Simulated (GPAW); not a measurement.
# MnS: crystal density minus free atoms

MnS, hexagonal, space group P6₃mc (No. 186), a = 4.014 Å and c = 6.463 Å. Plotted is the PBE density from GPAW (a 450 eV cutoff and 6 × 6 × 3 k-points) minus the superposed densities of free spherical atoms, in a plane that holds the shortest Mn–S distance. The geometry is the one relaxed with PBE. The run is spin-polarised and started ferromagnetic. Green marks more electrons than in the free atoms, pink fewer; grey discs hide the 0.65 Å about each nucleus in or near the plane.

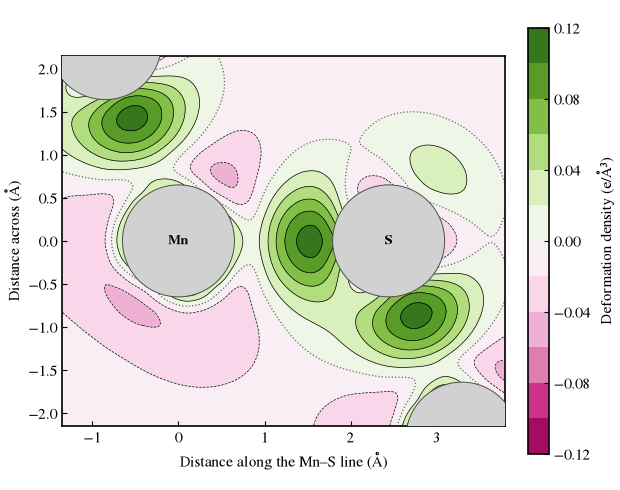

Mn and S are 2.44 Å apart. Along the line between them the deformation density peaks 0.86 Å from S, at 0.118 e/Å³; halfway it is 0.082 e/Å³. This pile-up between the nuclei is the sign of a covalent bond. Summed over the region nearest to each atom, the charges are S −0.24 e and Mn +0.24 e (positive: electrons lost). In the whole cell, more than half an ångström from the nuclei, the deformation density runs from −0.064 to 0.134 e/Å³.

Values given without a source come from calculations.

Measured cost: 13 s on 4 MPI ranks of Arm Neoverse V1, shared host (GPAW, SCF and density, PBE, spin-polarised, MnS, 4 atoms, k-mesh 6×6×3, cutoff 450 eV).
